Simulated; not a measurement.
**Superlattices: ZnCdTeSe by DFT and G0W0**

How does the period move the gap in ZnCdTeSe, and do the levels of theory agree on it?

Method: LDA, HSE06 and G0W0, plane waves, PAW.

The structure was built from a prototype and need not be the compound's stable phase.

### 1. The starting structure

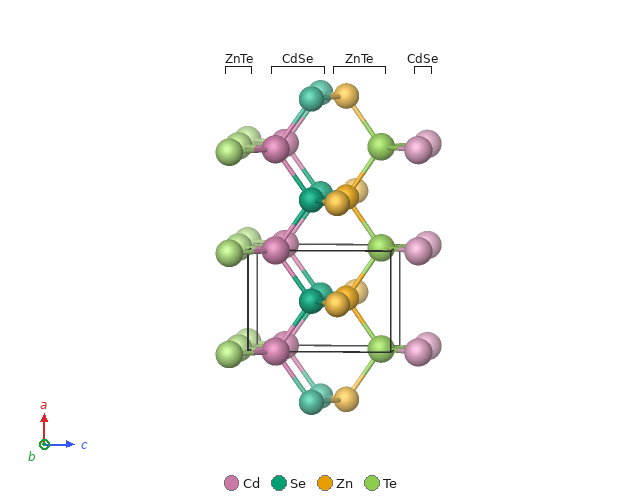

Start, viewed from the side, with the c axis across the page; cadmium pink, selenium teal, zinc orange, tellurium green. 2×1×1 cells are drawn. Some periodic images of atoms are drawn too.

The structure was relaxed with LDA. The runs that relaxed it are not among those shown. Spin-orbit coupling is left out unless a step names it. The default PAW set here is soft_2. Its files were made with PBE.

### 2. ZnCdTeSe, (CdSe)1(ZnTe)1 along [001]: LDA

The cheap functional maps the bands first; the places of the edges decide which points the dearer methods must see.

This step: DFT, LDA, plane waves, PAW.

Contents of input.yaml:

```yaml
crystal:
  lattice:
    - [4.2553829614, 0.0, 0.0]
    - [0.0, 4.2068412928, 0.0]
    - [0.0, 0.0, 6.0177890768]
  atoms:
    - { symbol: Cd, position: [0.0, 0.0, 0.1438951984] }
    - { symbol: Se, position: [0.5, 0.0, 0.3947732569] }
    - { symbol: Zn, position: [0.5, 0.5, 0.6081278725] }
    - { symbol: Te, position: [0.0, 0.5, 0.8515535116] }
kpoints:
  mp_grid: { grid: [6, 6, 4] }
  band_path:
    path:
      - [[0.0, 0.0, 0.0], [0.5, 0.0, 0.0], [0.5, 0.5, 0.0], [0.0, 0.5, 0.0], [0.0, 0.0, 0.0], [0.0, 0.0, 0.5], [0.5, 0.0, 0.5], [0.5, 0.5, 0.5], [0.0, 0.5, 0.5], [0.0, 0.0, 0.5]]
      - [[0.5, 0.0, 0.0], [0.5, 0.0, 0.5]]
      - [[0.0, 0.5, 0.0], [0.0, 0.5, 0.5]]
      - [[0.5, 0.5, 0.0], [0.5, 0.5, 0.5]]
    npoints: 10
hamiltonian:
  xc: lda
scf:
  occupations: { method: fermi_dirac, width: 0.02 }
  n_extra_bands: 5
output:
  eigenvalues: true
  write_density: true
  write_potential: true
  elf: true
  volumetric_format: npy
```

Command:

```sh
> dft run input.yaml --threads 3 --pin off --max-ram 92160MiB --backend cuda --events-out ev --progress --plain --runs-dir out --devices 1 --max-vram 13GiB
```

Numbers of over 12 decimals in the logs are rounded to 6 here.

Log:

```text
scf.n_extra_bands = 5 over 32 filled bands (N_el = 64.0): the run solves 37 bands
GPUs: using 1 of 1 available (devices: 1).
Engine: dft, x86_64-unknown-linux-gnu
Pseudopotentials: kind: paw
Pseudopotential: Cd, paw, valence charge 20, recommended cutoff 420 eV (normal), Cd.paw
Pseudopotential: Se, paw, valence charge 16, recommended cutoff 420 eV (normal), Se.paw
Pseudopotential: Zn, paw, valence charge 12, recommended cutoff 420 eV (normal), Zn.paw
Pseudopotential: Te, paw, valence charge 16, recommended cutoff 420 eV (normal), Te.paw
Functional definition: SPW92
  exchange = slater_x
  correlation = pw_c
device memory: the entry about to start is reckoned to put 3.0 GiB on a device that reports 38.4 GiB free (of which the cap on the GPU budget leaves the run 13.0 GiB)
GPU FFT provider: cuFFT
GPU libraries: cuBLAS 13.8.2, cuFFT 12.4.0, cuSOLVER 12.3.4
Crystal: 4 atoms, lattice volume = 107.729 Å³
Basis set: ecut = 420 eV, 2113 PW (Γ)
Bands: 37, of which v1, the nominal top of the filled ones, is band 32 counted from 1 (31 counted from 0)
Symmetry: 4 space group operations
Space group: Pmm2 (ITA 25), of the structure as read, at distance tolerance 4.8e-5 Å
k-points: 48 of 144 (time reversal used)
Non-local potential: Cd, projectors of the file, l = 0: 3, l = 1: 2, l = 2: 2, l = 3: 1
Non-local potential: Se, projectors of the file, l = 0: 2, l = 1: 2, l = 2: 3, l = 3: 1
Non-local potential: Zn, projectors of the file, l = 0: 2, l = 1: 2, l = 2: 3, l = 3: 1
Non-local potential: Te, projectors of the file, l = 0: 2, l = 1: 2, l = 2: 2, l = 3: 2
PAW form: soft (Blöchl's): semilocal exchange-correlation on the pseudo side does not see the compensation charge
PAW frozen core: Cd, regenerated for the run's functional, and the local potential with it (the file was generated under x = pbe(κ = 0.804, μ = 0.219515), c = pbe(β = 0.066725))
PAW frozen core: Se, regenerated for the run's functional, and the local potential with it (the file was generated under x = pbe(κ = 0.804, μ = 0.219515), c = pbe(β = 0.066725))
PAW frozen core: Zn, regenerated for the run's functional, and the local potential with it (the file was generated under x = pbe(κ = 0.804, μ = 0.219515), c = pbe(β = 0.066725))
PAW frozen core: Te, regenerated for the run's functional, and the local potential with it (the file was generated under x = pbe(κ = 0.804, μ = 0.219515), c = pbe(β = 0.066725))
PAW one-centre angular grid: Cd, 590 points (default); XC on 64 Gauss nodes
PAW one-centre angular grid: Se, 590 points (default); XC on 64 Gauss nodes
PAW one-centre angular grid: Zn, 590 points (default); XC on 64 Gauss nodes
PAW one-centre angular grid: Te, 590 points (default); XC on 64 Gauss nodes
Initial density: superposition of atomic densities (neutral atoms: chi_scale 0, normalization atom), corrected by the library's trained network
Initial wavefunctions: pseudopotential atomic-orbital guess
GPU buffer pool allocated for 40500 grid points (all kernels)
GPU transforms: local potential and band sums: pruned to the plane-wave sphere, on 30×30×45
Functional: x = slater, c = lda
SCF iter   1: F=—  HF=-23576.453450 eV  |F-HF|=—  |Δ(HF+E_count)|=         —  Δρ=6.01e-3  dr2=2.58e-2  ethr=1.77e-3  ⟨swp⟩=6.9  Hψ=7016  notcnv=0
preconditioner: auto → Resta (q_TF=auto, 2.501 Å⁻¹)  ε∞=5.1  [insulator: Δε(μ)=0.453 eV  Ē_g=10.571 eV  σ=0.020 eV  W_gap=1.00  n_scr=28 (ndim 8)  ℏωp=21.5 eV  f_vac=0.140  D(μ)=0.00/eV (n_scr^D=0)  ε∞_Penn≈5.1]
SCF iter   2: F=—  HF=-23576.445602 eV  |F-HF|=—  |Δ(HF+E_count)|=   7.85e-3  Δρ=2.57e-3  dr2=5.16e-3  ethr=4.04e-5  ⟨swp⟩=2.1  Hψ=3191  notcnv=0  defer=24
SCF iter   3: F=—  HF=-23576.445058 eV  |F-HF|=—  |Δ(HF+E_count)|=   5.44e-4  Δρ=1.10e-3  dr2=8.50e-4  ethr=8.06e-6  ⟨swp⟩=2.0  Hψ=2503  notcnv=0  defer=24
SCF iter   4: F=—  HF=-23576.445263 eV  |F-HF|=—  |Δ(HF+E_count)|=   2.05e-4  Δρ=5.01e-4  dr2=2.11e-4  ethr=1.33e-6  ⟨swp⟩=2.0  Hψ=2360  notcnv=0  defer=24
SCF iter   5: F=—  HF=-23576.445034 eV  |F-HF|=—  |Δ(HF+E_count)|=   2.29e-4  Δρ=1.28e-4  dr2=2.42e-5  ethr=3.30e-7  ⟨swp⟩=2.0  Hψ=2261  notcnv=0  defer=24
SCF iter   6: F=—  HF=-23576.445843 eV  |F-HF|=—  |Δ(HF+E_count)|=   8.09e-4  Δρ=4.68e-5  dr2=3.21e-6  ethr=3.78e-8  ⟨swp⟩=3.0  Hψ=3130  notcnv=0  defer=24
SCF iter   7: F=—  HF=-23576.445844 eV  |F-HF|=—  |Δ(HF+E_count)|=   1.02e-6  Δρ=1.39e-5  dr2=3.28e-7  ethr=5.02e-9  ⟨swp⟩=2.0  Hψ=3086  notcnv=0  defer=24
SCF iter   8: F=-23576.445844 eV  HF=-23576.445844 eV  |F-HF|=5.28e-9  |Δ(HF+E_count)|=   1.40e-8  Δρ=5.46e-6  dr2=4.54e-8  ethr=1.56e-10  ⟨swp⟩=5.6  Hψ=5469  notcnv=0
SCF 1 converged in 8 iterations: F = -23576.445844 eV  dr2 = 4.54e-8
[...]
device memory: the entry about to start is reckoned to put 1.8 GiB on a device that reports 34.9 GiB free (of which the cap on the GPU budget leaves the run 13.0 GiB)
NSCF: frozen V_eff on 124 k-points
SCF converged after 8 iterations
Free energy (F): -23576.445844 eV
Harris-Foulkes:  -23576.445844 eV  (|F-HF|=5.28e-9)
Internal energy: -23576.445844 eV  (E = F + TS)
E sigma→0 (E₀):  -23576.445844 eV
Entropy (-TS):   -0.000000 eV (-0.000 meV/atom)
Fermi energy:    8.035307 eV
--- Per-component energies (eV) ---
  E_band       = -1152.576059
  E_kinetic    = 939.457215
  E_local      = -9643.105519  (includes V_loc(G=0)·N_el)
  E_nonlocal   = -236.308601
  E_hartree    = 4687.680619
  E_xc         = -539.096465
  E_vxc        = -479.119376  (∫ρ·V_xc dr)
  E_paw        = -12040.915292  (= ΣΔE_a)
  E_vpaw       = -1108.868554  (= ΣTr[D̂ρ^β])
  E_aug_tail   = -0.001111  (compensation charges beyond the density's cutoff)
  E_ewald      = -6749.376423
  E_core_change = 5.219734  (= ΣΔE_core)
  E_smearing   = -0.000000  (= −TS)
  E_closure    = -0.000000  (closes the sum)
  Σ components = -23576.445844   (vs F -23576.445844, Δ=0.00e0)
--- Band table (eV; the first three rows and the last of 48) ---
  k-point 0: bands = [... 28 lower, 5.3218, 7.4487, 7.6208, 7.7962, 8.2728, 10.2537, 10.5541, 12.6508, ... 1 higher]
  k-point 1: bands = [... 28 lower, 5.5540, 6.1421, 7.1962, 7.4385, 9.5771, 10.3859, 10.8893, 12.0447, ... 1 higher]
  k-point 2: bands = [... 28 lower, 5.7046, 5.9731, 6.6114, 7.0352, 10.4374, 10.6898, 11.1362, 11.6166, ... 1 higher]
  k-point 47: bands = [... 28 lower, 4.7488, 4.8442, 4.9823, 5.0859, 12.2269, 12.2623, 12.4679, 12.7771, ... 1 higher]
```

It took 7 s on 1 × NVIDIA H100 80GB HBM3 (shared by 6 runs) with 3 threads of AMD EPYC 7R13 (Zen 3), shared host; peak memory 1 GiB; 12 s of CPU time.

In the SCF lines HF is the Harris–Foulkes energy and dr2 the Hartree energy of the density residual, in eV; the loop may stop once dr2 is under the threshold and the program's other checks hold. Hψ counts applications of the Hamiltonian.

Numbers from this step:

| Quantity | Value |
| --- | --- |
| filled bands | 32 |
| gap | 0.4766 eV |
| valence top at | Γ |
| conduction bottom at | Γ |
| least direct gap | 0.4766 eV |

The gap is direct, at Γ.

The electronic bands at the labelled points (eV, zero at the top of the highest nominally filled band):

| point | band 29 | band 30 | band 31 | band 32 | band 33 | band 34 | band 35 | band 36 |
| --- | --- | --- | --- | --- | --- | --- | --- | --- |
| Γ | -2.47 | -0.35 | -0.18 | 0.00 | 0.48 | 2.46 | 2.76 | 4.85 |
| X | -2.90 | -2.59 | -1.79 | -0.41 | 2.59 | 3.99 | 4.84 | 5.05 |
| S | -2.62 | -2.46 | -2.25 | -2.10 | 2.22 | 2.38 | 2.42 | 2.95 |
| Y | -2.92 | -2.50 | -1.40 | -0.93 | 3.26 | 3.26 | 4.93 | 4.94 |
| Γ | -2.47 | -0.35 | -0.18 | 0.00 | 0.48 | 2.46 | 2.76 | 4.85 |
| Z | -2.09 | -1.82 | -1.18 | -0.76 | 2.64 | 2.89 | 3.34 | 3.82 |
| U | -1.78 | -1.16 | -1.06 | -0.32 | 1.27 | 2.35 | 5.07 | 5.43 |
| R | -3.05 | -2.95 | -2.81 | -2.71 | 4.43 | 4.47 | 4.67 | 4.98 |
| T | -1.35 | -1.17 | -1.00 | -0.90 | 1.38 | 2.05 | 5.19 | 5.33 |
| Z | -2.09 | -1.82 | -1.18 | -0.76 | 2.64 | 2.89 | 3.34 | 3.82 |
| jump to X | -2.90 | -2.59 | -1.79 | -0.41 | 2.59 | 3.99 | 4.84 | 5.05 |
| U | -1.78 | -1.16 | -1.06 | -0.32 | 1.27 | 2.35 | 5.07 | 5.43 |
| jump to Y | -2.92 | -2.50 | -1.40 | -0.93 | 3.26 | 3.26 | 4.93 | 4.94 |
| T | -1.35 | -1.17 | -1.00 | -0.90 | 1.38 | 2.05 | 5.19 | 5.33 |
| jump to S | -2.62 | -2.46 | -2.25 | -2.10 | 2.22 | 2.38 | 2.42 | 2.95 |
| R | -3.05 | -2.95 | -2.81 | -2.71 | 4.43 | 4.47 | 4.67 | 4.98 |

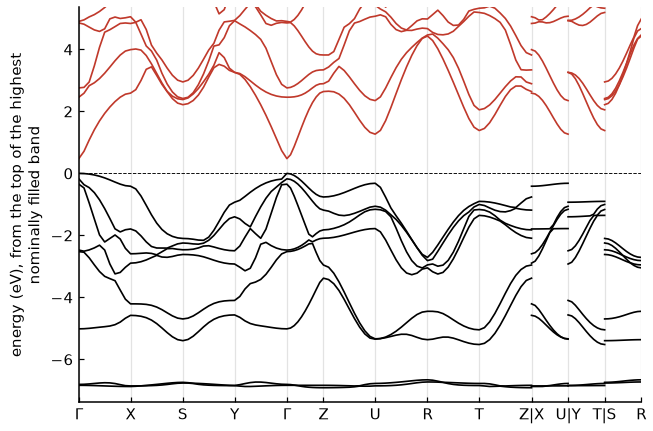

Electronic bands along the path; lines of filled and empty bands in two colours.

### 3. ZnCdTeSe, (CdSe)1(ZnTe)1 along [001]: G0W0

G0W0 replaces the xc potential by the self-energy, built once from these orbitals. Only a window of levels is corrected, while the sums run over the empty bands that the input names.

This step: G0W0 on LDA, plane waves, PAW.

input.yaml, the sections that differ from step 2:

```yaml
kpoints:
  mp_grid: { grid: [4, 4, 4] }
scf:
  occupations: { method: fixed }
gw:
  n_empty_bands: 321
  ecut_chi: 120.0
  qp_bands: [v2, c2]
  qp_kpoints: band_edges
  screening: { model: contour_deformation }
# crystal, hamiltonian: as in step 2
# output: removed
```

Log:

```text
GPUs: using 1 of 1 available (devices: 1).
[...]
GPU FFT provider: cuFFT
GPU libraries: cuBLAS 13.8.2, cuFFT 12.4.0, cuSOLVER 12.3.4
Crystal: 4 atoms, lattice volume = 107.729 Å³
Basis set: ecut = 420 eV, 2113 PW (Γ)
Bands: 39, of which v1, the nominal top of the filled ones, is band 32 counted from 1 (31 counted from 0)
Symmetry: 4 space group operations
[...]
k-points: 27 of 64 (time reversal used)
[...]
GPU buffer pool allocated for 40500 grid points (all kernels)
[...]
SCF iter   1: F=—  HF=-23576.404139 eV  |F-HF|=—  |Δ(HF+E_count)|=         —  Δρ=5.87e-3  dr2=2.34e-2  ethr=1.77e-3  ⟨swp⟩=4.6  Hψ=3413  notcnv=0  defer=124
[...]
SCF iter   8: F=-23576.396305 eV  HF=-23576.396305 eV  |F-HF|=4.97e-9  |Δ(HF+E_count)|=  2.33e-10  Δρ=4.49e-6  dr2=3.21e-8  ethr=1.56e-10  ⟨swp⟩=10.7  Hψ=4565  notcnv=0
SCF 1 converged in 8 iterations: F = -23576.396305 eV  dr2 = 3.21e-8
[...]
NSCF: frozen V_eff on 27 k-points, pencils in batches of 32, up to order 156
[...]
NSCF: frozen V_eff on 27 k-points
G₀W₀ screening: q 1/27
[... further progress lines ...]
SCF converged after 8 iterations
Free energy (F): -23576.396305 eV
[...]
Internal energy: -23576.396305 eV  (E = F + TS)
E sigma→0 (E₀):  -23576.396305 eV
Fermi energy:    7.807605 eV
[...]
--- Band table (eV; the first three rows and the last of 27) ---
  k-point 0: bands = [... 28 lower, 5.3297, 7.4555, 7.6317, 7.8076, 8.2759, 10.2555, 10.5566, 12.6525, ... 3 higher]
  k-point 1: bands = [... 28 lower, 5.5618, 6.1472, 7.2063, 7.4493, 9.5809, 10.3886, 10.8919, 12.0465, ... 3 higher]
  k-point 2: bands = [... 28 lower, 5.7121, 5.9805, 6.6214, 7.0454, 10.4408, 10.6915, 11.1391, 11.6201, ... 3 higher]
  k-point 26: bands = [... 28 lower, 4.7566, 4.8473, 4.9894, 5.0917, 12.2328, 12.2649, 12.4740, 12.7807, ... 3 higher]
--- G₀W₀: contour deformation, 8 samples at zero and on the imaginary axis and 1 off it, 64 q-points, 321 empty bands' worth ---
  eigenvalues of the whole cell's RPA ε∞ on this k-mesh (on a slab, of 1 + 4πα/V) = 15.6261, 24.5478, 41.6876; static W/v taken at q = 0 is 0.031924
  gw.qp_kpoints: band_edges: 11 of 27 stored k-points solved, in 1 pass; an edge of the gap read off the rows below is read off those points alone
    valence top: of the k-points left out ik 11 came nearest to being solved in a further pass, in band 32 (counted from 1, as in the quasiparticle table): it holds the edge there only if its correction is more favourable than any solved in that band by at least 0.553 eV; those differ by 0.074 eV
    conduction bottom: of the k-points left out ik 4 came nearest to being solved in a further pass, in band 33 (counted from 1, as in the quasiparticle table): it holds the edge there only if its correction is more favourable than any solved in that band by at least 1.212 eV; those differ by 0.223 eV
  `?` marks the rows in doubt; gw_qp.tsv's column doubts and the gw_qp event give each row's grounds
    ik  band        ε_KS         Σx   Σc(E_QP)       V_xc       Z   E_QP_lin       E_QP  E_QP is
     0    31      7.6317   -19.7290     1.6939   -17.6877  0.7267     7.2687     7.2843  root
     0    32      7.8076   -19.0863     1.5872   -17.1622  0.7276     7.4565     7.4707  root
     0    33      8.2759    -9.9235    -3.7614   -14.1392  0.7483     8.7773     8.7302  root
     0    34     10.2555    -7.8185    -3.8813   -12.0024  0.7453    10.5689    10.5580  root
     1    31      7.2063   -18.9885     1.7759   -16.8421  0.7235     6.8167     6.8357  root
     1    32      7.4493   -18.2640     1.6338   -16.2771  0.7253     7.0797     7.0963  root
     1    33      9.5809   -10.2621    -3.6749   -14.3082  0.7391     9.9715     9.9522  root
     1    34     10.3886    -7.9761    -3.9760   -12.2910  0.7434    10.7424    10.7276  root
[...]
19    34     10.9550    -9.5382    -4.3534   -14.3787  0.7364    11.4786    11.4421  root ?
[...]
20    34     10.1484    -9.1723    -4.2418   -13.8779  0.7455    10.6686    10.6122  root ?
[...]
24    31      5.5587   -16.6671     2.1322   -14.1286  0.7034     5.1255     5.1524  root
    24    32      5.7042   -16.5011     1.9167   -14.1735  0.7136     5.2655     5.2933  root
    24    33     10.0148    -6.9301    -3.7245   -10.8862  0.7522    10.2518    10.2463  root
    24    34     10.1784    -6.6229    -3.7063   -10.5410  0.7526    10.3946    10.3901  root
```

Run time: 42 s. Hardware: 1 × NVIDIA H100 80GB HBM3 (shared by 6 runs) with 3 threads; peak memory 2 GiB; 80 s of CPU time.

This step gave:

| Property | Result |
| --- | --- |
| bands summed | 353 |
| RPA ε∞ on this mesh (eigenvalues) | 15.63, 24.55, 41.69 |
| plane waves in the screening matrix | 319 |
| q-points in the mesh | 64 |
| G0W0 gap on the mesh | 1.260 eV |
| k of the valence top | 0, 0, 0 |
| k of the conduction bottom | 0, 0, 0 |
| starting gap on the mesh | 0.4683 eV |
| Z at the valence top | 0.7276 |
| Z at the conduction bottom | 0.7483 |
| least direct G0W0 gap on the computed points | 1.260 eV |

The gap on the mesh goes from 0.47 eV to 1.26 eV, a correction of +0.79 eV. Between the two edge states, bare exchange in place of the xc potential would open the gap by 6.14 eV, and correlation takes back 5.35 eV.

### 4. ZnCdTeSe, (CdSe)1(ZnTe)1 along [001]: HSE06

HSE06 mixes in a quarter of exact exchange at short range. Exchange couples all pairs of k points, which makes a full band path dear, so levels are read on the mesh and at chosen points.

This step: DFT, HSE06, plane waves, PAW.

Changes to input.yaml since step 3:

```diff
@@ -12,11 +12,19 @@
   mp_grid: { grid: [4, 4, 4] }
+  band_path:
+    path:
+      - [0.0, 0.0, 0.0]
+      - [0.5, 0.0, 0.0]
+      - [0.5, 0.5, 0.0]
+      - [0.0, 0.5, 0.0]
+      - [0.0, 0.0, 0.5]
+      - [0.5, 0.0, 0.5]
+      - [0.5, 0.5, 0.5]
+      - [0.0, 0.5, 0.5]
+    npoints: 1
 hamiltonian:
-  xc: lda
+  xc: hse06
 scf:
   occupations: { method: fixed }
-gw:
-  n_empty_bands: 321
-  ecut_chi: 120.0
-  qp_bands: [v2, c2]
-  qp_kpoints: band_edges
-  screening: { model: contour_deformation }
+  n_extra_bands: 5
+output:
+  eigenvalues: true
```

Log:

```text
[...]
GPUs: using 1 of 1 available (devices: 1).
[...]
davidson cushion auto → on  (no smearing: the cushion is to keep the highest requested band from converging to the state above it; pin scf.eigensolver.cushion to override)
[...]
GPU FFT provider: cuFFT
GPU libraries: cuBLAS 13.8.2, cuFFT 12.4.0, cuSOLVER 12.3.4
Crystal: 4 atoms, lattice volume = 107.729 Å³
Basis set: ecut = 420 eV, 2113 PW (Γ)
Bands: 37, of which v1, the nominal top of the filled ones, is band 32 counted from 1 (31 counted from 0)
Symmetry: 4 space group operations
[...]
k-points: 27 of 64 (time reversal used)
[...]
GPU buffer pool allocated for 40500 grid points (all kernels)
[...]
SCF iter   1: F=—  HF=-24024.481494 eV  |F-HF|=—  |Δ(HF+E_count)|=         —  Δρ=1.62e-3  dr2=2.62e-3  ethr=1.77e-3  ⟨swp⟩=9.5  Hψ=4444  notcnv=0
[...]
hybrid SCF converged: 2 outer / 11 inner (+4 warm-up), last move |dexx| = 1.67e-6 eV, tail = 1.08e-7 eV
Stability not checked: this state was not tested for a lower state beside it, because the functional holds exact exchange (a hybrid, or Hartree-Fock), whose exchange loop this test does not read (fock_operator; see scf.lower_state_search)
Free energy (F): -24034.475133 eV
Frozen-core exchange: fock
[...]
Internal energy: -24034.475133 eV  (E = F + TS)
E sigma→0 (E₀):  -24034.475133 eV
Fermi energy:    7.599400 eV
[...]
--- Band table (eV; the first three rows and the last of 27) ---
  k-point 0: bands = [... 28 lower, 4.9504, 7.2397, 7.3986, 7.5994, 9.2382, 10.9930, 11.3362, 13.4793, ... 1 higher]
  k-point 1: bands = [... 28 lower, 5.1960, 6.0356, 6.9602, 7.2340, 10.3978, 11.1723, 11.7168, 12.8695, ... 1 higher]
  k-point 2: bands = [... 28 lower, 5.3225, 5.6324, 6.3539, 6.8205, 11.3572, 11.4462, 12.0059, 12.4987, ... 1 higher]
  k-point 26: bands = [... 28 lower, 4.3177, 4.4646, 4.5812, 4.7941, 12.9685, 13.2331, 13.4700, 13.5289, ... 1 higher]
```

Elapsed: 31 s, on 1 × NVIDIA H100 80GB HBM3 (shared by 6 runs) with 3 threads; peak memory 1.4 GiB; 48 s of CPU time.

This step gave:

```yaml
gap: 1.639 eV
valence_top_at: Γ
conduction_bottom_at: k = Γ
least_direct_gap: 1.639 eV
exact_exchange_fraction: 0.25
```

The gap stands +1.16 eV against LDA.

(Continued in part 2 of 4.)

[Paths, hosts, dates, memory and timing lines, banners, echoed tables and standing remarks are left out of the program output.]

[Logs are printed without paths, hosts, clocks, repeated set-up lines and the standing remarks that a program may print on its own settings, such as how far it seeks lower states.]

[Runs of the session that timed out or met a known fault of the program may be left out.]

[Cells called generated may have been cut or substituted from an entry of the Crystallography Open Database or the Materials Project.]

[Hosts, paths, dates, database ids (printed as entryN), source tags and the programs' standing remarks are cut or masked in the printed files.]
